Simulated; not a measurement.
# Layer-resolved density of states of 1T-SiO₂ monolayer

The density of states of 1T-SiO₂ monolayer, projected onto the atoms of each layer (PBE-D4, 24 × 24 k-points in the plane). Symbols along the top name the layers, the dashed line is the valence edge. The brightest or darkest 1 % of values share one colour.

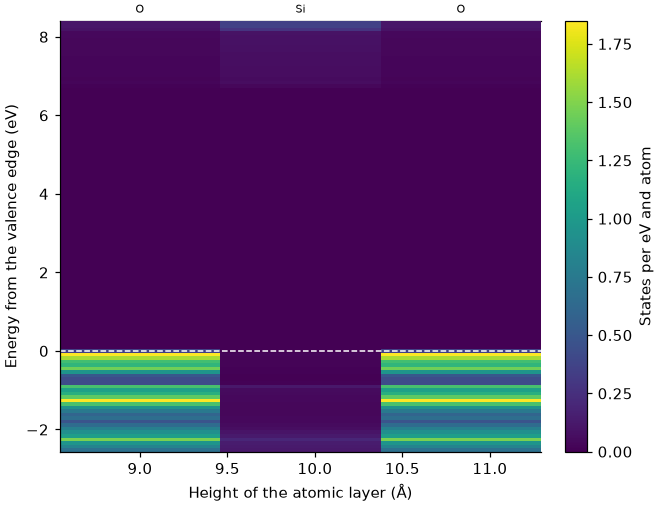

On this mesh of k-points the gap is 6.75 eV, and no layer has states in it. In the top 1 eV of the valence band the O layers at 9.0 and 10.8 Å have the most states per atom (1.13 per eV), in the lowest 1 eV of the conduction band the Si layer at 9.9 Å (0.06). The sheet is a model: the run doesn't tell whether it can be made.

Values given without a source come from calculations.

Measured cost: 18 s on 2 threads of Intel Xeon 6975P-C (Granite Rapids), shared host (SCF, bands and DOS, PBE-D4, SiO2, 3 atoms, k-mesh 24×24×1, cutoff 420 eV).
